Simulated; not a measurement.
# C4H14I2P2Pt (triplet): what the fields show

Input file:

```
crystal:
  periodic: [false, false, false]
  atoms:
    - {symbol: Pt, position_ang: [-0.012105, 0.000090, 0.198994]}
    - {symbol: I, position_ang: [2.331129, -0.231147, -1.286447]}
    - {symbol: P, position_ang: [0.264145, 2.304449, 0.405484]}
    - {symbol: C, position_ang: [1.733939, 2.827783, 1.362735]}
    - {symbol: C, position_ang: [0.372637, 3.232814, -1.163343]}
    - {symbol: H, position_ang: [-0.794709, 2.972415, 1.079917]}
    - {symbol: H, position_ang: [1.674672, 2.422430, 2.383311]}
    - {symbol: H, position_ang: [1.816842, 3.924624, 1.404092]}
    - {symbol: H, position_ang: [2.623767, 2.404457, 0.871657]}
    - {symbol: H, position_ang: [1.232865, 2.843519, -1.729460]}
    - {symbol: H, position_ang: [-0.540060, 3.044458, -1.747876]}
    - {symbol: H, position_ang: [0.492292, 4.311511, -0.982454]}
    - {symbol: I, position_ang: [-2.143467, 0.227481, -1.577906]}
    - {symbol: P, position_ang: [-0.314824, -2.303551, 0.372124]}
    - {symbol: C, position_ang: [-1.896009, -2.824981, 1.132950]}
    - {symbol: C, position_ang: [-0.220007, -3.235232, -1.195479]}
    - {symbol: H, position_ang: [0.647917, -2.970193, 1.179145]}
    - {symbol: H, position_ang: [-1.969249, -2.416984, 2.151537]}
    - {symbol: H, position_ang: [-1.983408, -3.921770, 1.166531]}
    - {symbol: H, position_ang: [-2.715090, -2.403534, 0.529883]}
    - {symbol: H, position_ang: [-1.000741, -2.848268, -1.868312]}
    - {symbol: H, position_ang: [0.760099, -3.046632, -1.658134]}
    - {symbol: H, position_ang: [-0.360623, -4.313730, -1.028948]}
basis:
  gaussian: {orbitals: def2-TZVP, initial_orbitals: start.molden}
magnetization: {spin_polarized: true, initial_magnetization: 2}
hamiltonian: {xc: pbe0, dispersion: d4}
scf: {omitted_lower_state_checks: [starts]}
output: {orbitals: {seedname: orbitals}}
```

Run with:

```sh
dft run in.yaml --threads 6 --pin off --events-out ev --progress --plain --max-ram 7833MiB
```

Geometry: r2SCAN-D4/def2-SVP; core potentials replace the inner electrons of Pt and I.

Computed with an electronic-structure code, UKS PBE0-D4/def2-TZVP.

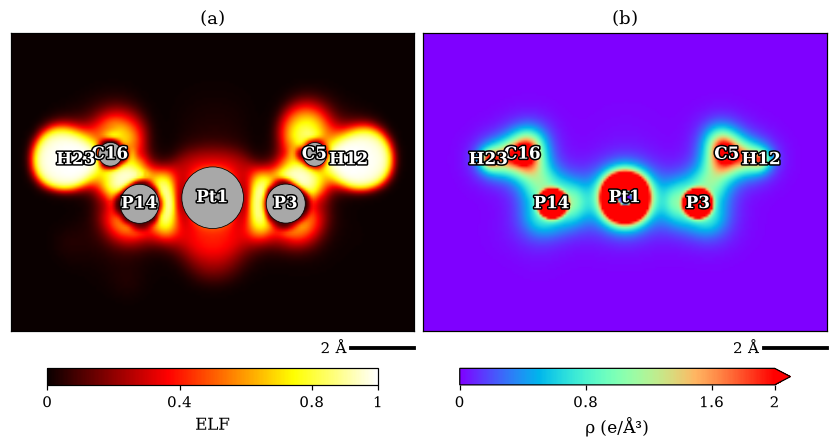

Figure 1. (a) ELF; (b) electron density on the plane of atoms Pt1, P14 and C16. Grey discs cover the atomic cores in the ELF map.

> Interpret the plot.

The plane passes through Pt, P, C and H nuclei. C–P (1.83 Å): the density is about 1.2 e/Å³ at the midpoint; the ELF peaks at about 0.95 between the atoms; a shared electron pair. P–Pt (2.33 Å): ρ at the midpoint is about 0.74 e/Å³; the ELF peaks at about 0.90 between the atoms. C–H (1.10 Å): the density is about 1.9 e/Å³ at the midpoint; the ELF climbs to about 1 towards the hydrogen, as it does in any bond to H; a covalent bond by its length.

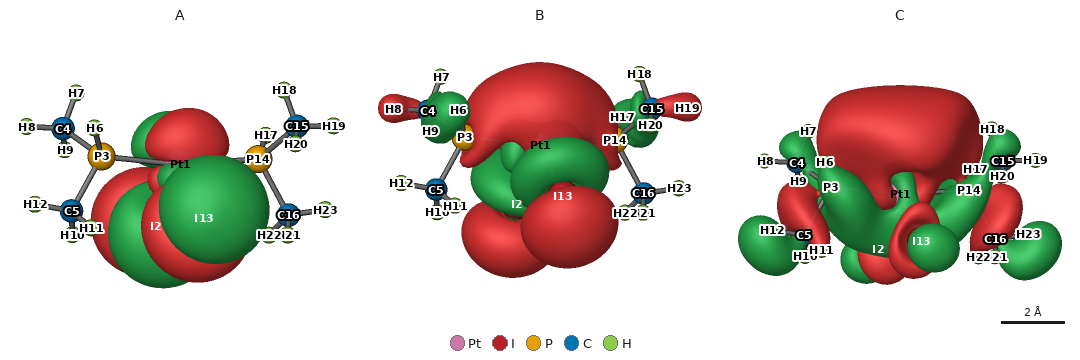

Figure 2. Three frontier orbitals at ±0.05 Å⁻³ᐟ² (green and red are the two phases), in no order.

> Order the three orbitals by energy and name them. All are α orbitals.

A is the HOMO−1 (α) (−6.37 eV). Its weight (Hirshfeld) is mainly on I2 (about 40 %), I13 (about 40 %) and Pt1 (about 20 %); largely a combination of lone pairs on I2 and I13. B is the HOMO (α) (−5.28 eV). It lies mainly on Pt1 (about 35 %), I2 (about 25 %) and I13 (about 25 %). C is the LUMO (α) (−0.23 eV). Its weight (Hirshfeld) is mainly on Pt1 (about 30 %), P3 (about 15 %) and P14 (about 15 %).

> What is the gap between the highest occupied and lowest empty α orbitals?

5.05 eV between the orbital energies.

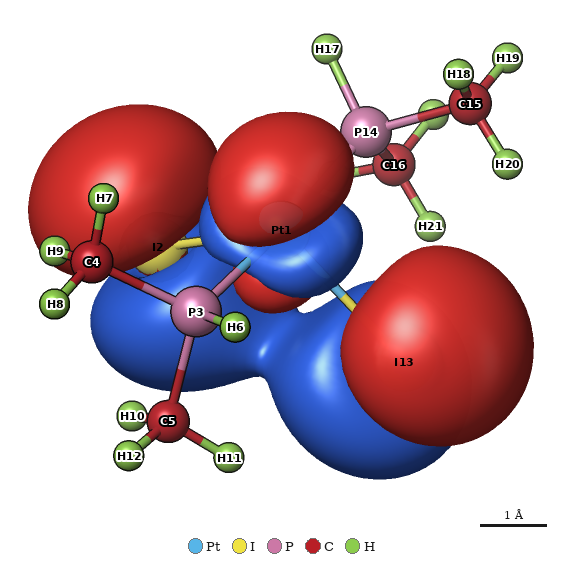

Figure 3. One frontier orbital at ±0.05 Å⁻³ᐟ² (blue and red are the two phases), seen at an oblique angle.

> Which orbital is it: HOMO (β) or LUMO (β)?

The HOMO (β), at −6.36 eV. By Hirshfeld shares it lies mainly on I2 (about 40 %), I13 (about 40 %) and Pt1 (about 20 %); largely a combination of lone pairs on I2 and I13.

Timing: the PBE0-D4/def2-TZVP single point behind this (23 atoms in its input) took 33 s on 6 threads of Intel Xeon at 2.7 GHz. The host was shared with other jobs. The program was a development build.
